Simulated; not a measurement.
# CH5ClSi: the cost of one run

All numbers below are computed with an electronic-structure code (RKS PBE-D4/def2-SVP).

1 further run of the same task is left out (it didn't finish).

### 1 The system as given

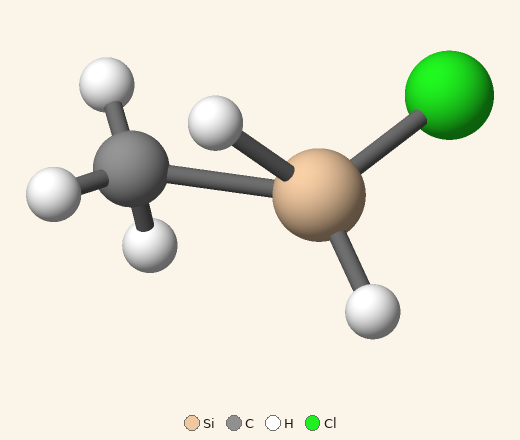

The starting structure, seen from a chosen angle (silicon light orange, carbon grey, hydrogen white, chlorine green).

As a file:

```xyz
8

Si    0.0000    0.0000    0.0000
C     1.1598    0.0000    1.7145
H     0.1602   -0.3092    2.0850
H     1.9274   -0.7111    2.0850
H     1.3918    1.0203    2.0850
H     1.6388    0.0000    0.2650
Cl   -1.0032    1.7381   -0.7093
H    -0.6877   -1.1914   -0.4862
```

### 2 A restrained relaxation towards end A

Springs on the bonds that form and break draw the guess towards this end; the thresholds are loose.

input.yaml

```yaml
crystal:
  periodic: [false, false, false]
  atoms:
    - { symbol: Si, position_ang: [0.0, 0.0, 0.0] }
    - { symbol: C, position_ang: [1.1598, 0.0, 1.7145] }
    - { symbol: H, position_ang: [0.1602, -0.3092, 2.085] }
    - { symbol: H, position_ang: [1.9274, -0.7111, 2.085] }
    - { symbol: H, position_ang: [1.3918, 1.0203, 2.085] }
    - { symbol: H, position_ang: [1.6388, 0.0, 0.265] }
    - { symbol: Cl, position_ang: [-1.0032, 1.7381, -0.7093] }
    - { symbol: H, position_ang: [-0.6877, -1.1914, -0.4862] }
basis:
  gaussian: { orbitals: def2-SVP }
hamiltonian:
  xc: pbe
  dispersion: d4
relax:
  f_tol: 0.15
  max_steps: 25
  restrain:
    - { distance: [1, 5], at: 2.31, k: 30.0 }
    - { distance: [0, 1], at: 1.87, k: 30.0 }
    - { distance: [0, 5], at: 1.46, k: 30.0 }
```

Command:

```
$ dft run input.yaml --threads 1 --pin off --max-ram 2048MiB --backend cpu --events-out ev --progress --plain --runs-dir out
```

**Question.** How long does this run take on 1 thread of Intel Xeon Platinum 8175M at 2.50GHz (Skylake/Cascade Lake), shared host, and how much memory does it need?

About 21 s, with a peak of 0.16 GiB.
